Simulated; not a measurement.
# Unfolded bands of an AlN–GaN alloy

An alloy of AlN and GaN with 50 % of GaN (AlGaN₂, 16 atoms in one periodic arrangement; its atoms are relaxed, its cell lies between those of the end members). It has the zinc-blende structure, where AlN and GaN usually take the wurtzite one. Each dot is a level of the alloy's cell, equal ones taken together; its area is the share that it holds at that wave vector k of the small cell. Taken from an LDA calculation by the program (a plane-wave cutoff of 420 eV and 6 × 6 × 6 k-points). Zero is the highest filled state on the path.

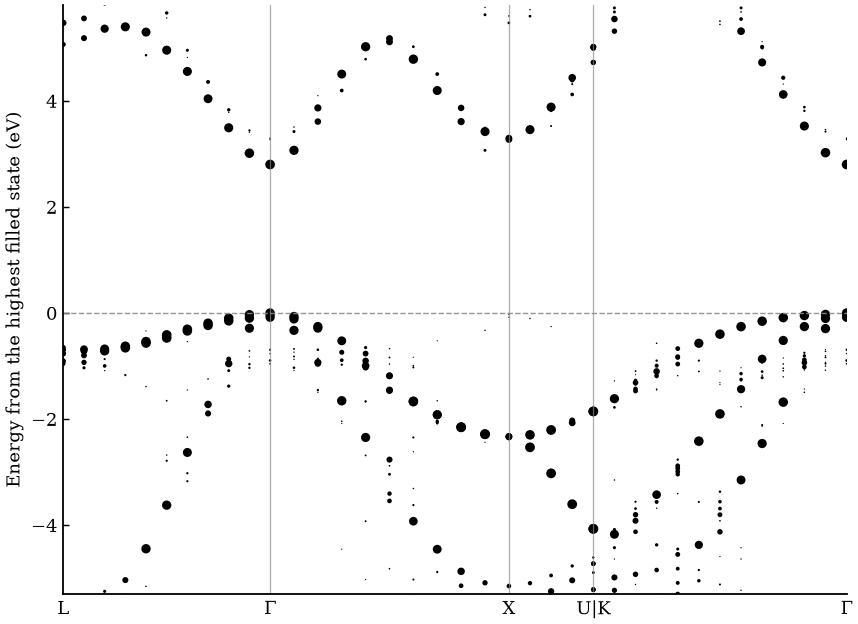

Listed are the band edges at the labelled points, among levels that hold over a fifth of a state. Levels within 0.08 eV are counted together, so the share can exceed one. Of the labelled points, Γ has the lowest empty level, at 2.80 eV.

| point | highest filled level (eV) | small-cell states held | lowest empty level (eV) | small-cell states held  |
| --- | --- | --- | --- | --- |
| L | −0.65 | 0.82 | 5.07 | 0.25 |
| Γ | 0.00 | 2.66 | 2.80 | 0.96 |
| X | −2.33 | 1.98 | 3.27 | 0.94 |
| U | −1.86 | 0.96 | 4.73 | 0.28 |
| K | −1.86 | 0.96 | 4.73 | 0.28 |

Semilocal gaps are too small as a rule, and one small cell can't show the smooth broadening of a true random alloy. At this cell the functional itself gives a pressure of −5 GPa. Spin–orbit coupling is left out.

Measured cost: 42 s on 4 threads of Arm Neoverse V1, shared host (SCF, states at listed k-points and DOS, LDA, AlGaN2, 16 atoms, k-mesh 6×6×6, cutoff 420 eV).
